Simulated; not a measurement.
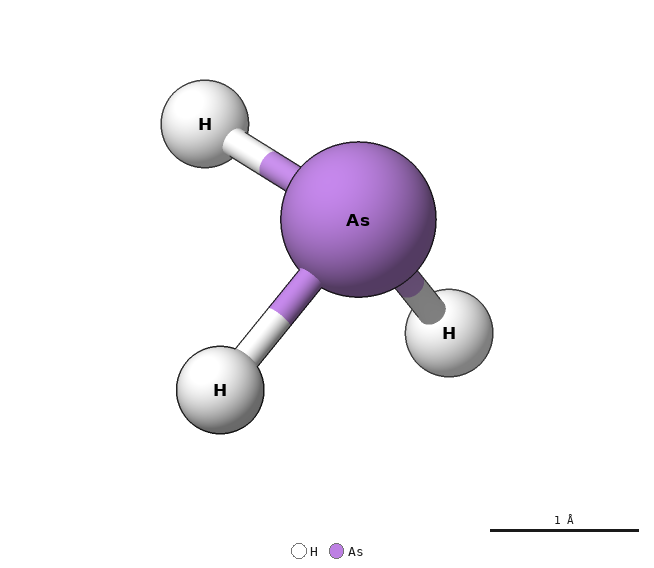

Rendered structure (ball-and-stick style). Every bond is drawn as one stick, whatever its order.

The computed structure is the end point of a PBE0-D4/def2-TZVP optimisation.

Question: Count the atoms of each element.

Answer: AsH3, 4 atoms: 1 arsenic and 3 hydrogen.

Question: How many bonds of each kind are drawn?

Answer: 3 As–H. Sticks follow a distance rule.

Question: Give the symmetry (Schoenflies symbol).

Answer: C3v.

Question: How many atoms are distinct by symmetry?

Answer: 2: 3 H, 1 As.

The parts below concern this one geometry. Atoms keep their numbers from picture to picture.

**Shape**

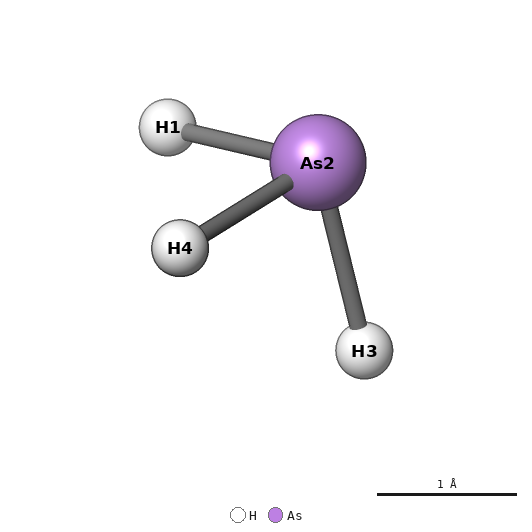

The atoms are numbered.

Question: Describe the coordination of atom 2.

Answer: As2 has 3 neighbours (H1 at 1.52, H3 at 1.52, H4 at 1.52 Å); the arrangement is trigonal pyramidal.

**Vibrations**

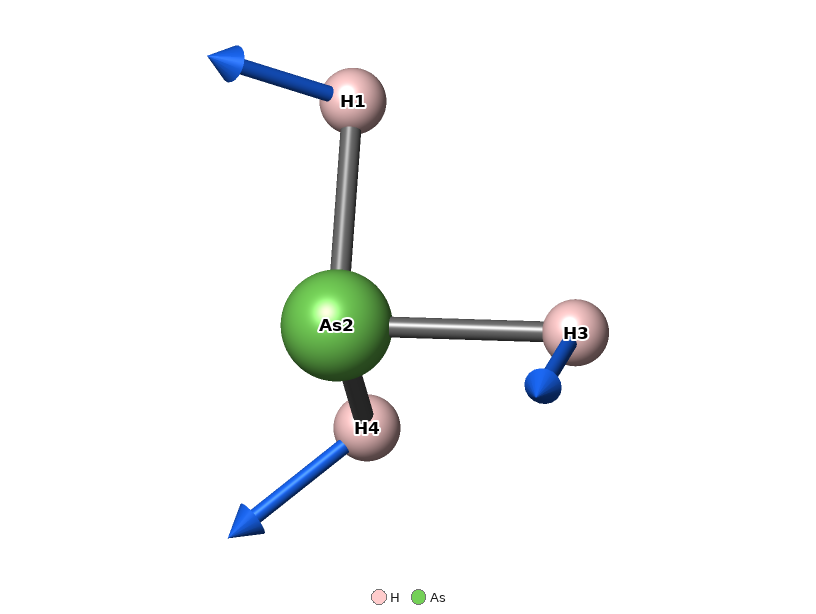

The arrows show one normal mode. Harmonic vibrations computed with RKS PBE0-D4/def2-TZVP at a stationary point of the same level.

Question: Describe the motion.

Answer: Mostly H–As–H bending.

Question: Estimate its harmonic wavenumber.

Answer: 921 cm⁻¹; it is mode 1 of 6 counted from the lowest.

**Dipole moment**

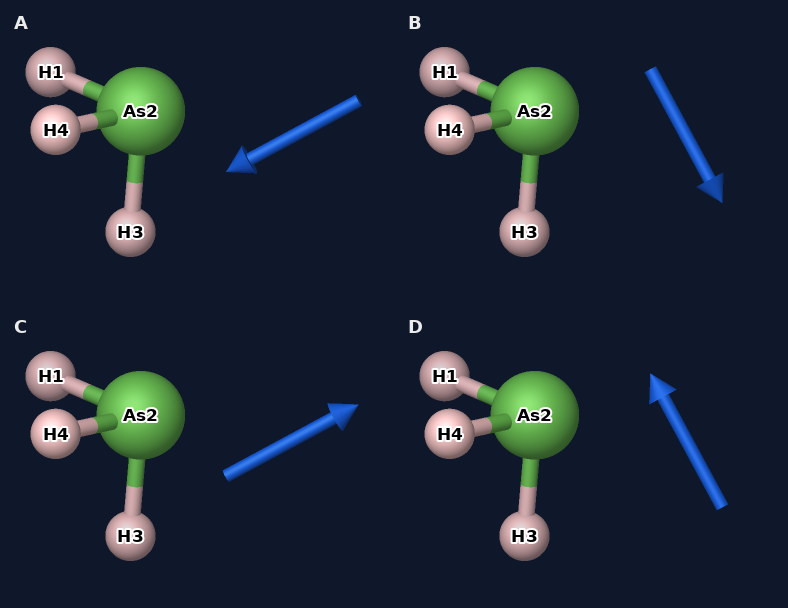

The same molecule four times, each with an arrow. Method: RKS PBE0-D4/def2-TZVP.

Question: Which arrow points along the dipole moment, from the negative to the positive end?

Answer: A. The dipole moment is 0.34 D; it points from the side of As2 to the side of H1, H3, H4 (the outermost atoms at the two ends).

**Electronic properties**

Properties computed with RKS PBE0-D4/def2-TZVPP.

What does the calculation give?

- HOMO energy (Kohn–Sham orbital): −7.81 eV
- LUMO energy (Kohn–Sham orbital): 0.68 eV
- HOMO–LUMO gap: 8.49 eV

Wall time of the runs with 4 atoms in the input: PBE0-D4/def2-TZVPP, 0.25 s; PBE0-D4/def2-TZVP relaxation, 1.4 s; PBE0-D4/def2-TZVP vibrational analysis, 2.5 s. They ran on 8 threads of Arm Neoverse V2. Launch command: `dft run in.yaml --threads 8 --pin off --events-out ev --progress --plain --max-ram 19148MiB`. The times give a sense of scale, and aren't a controlled comparison. The hosts were shared with other jobs. The program was a development build.
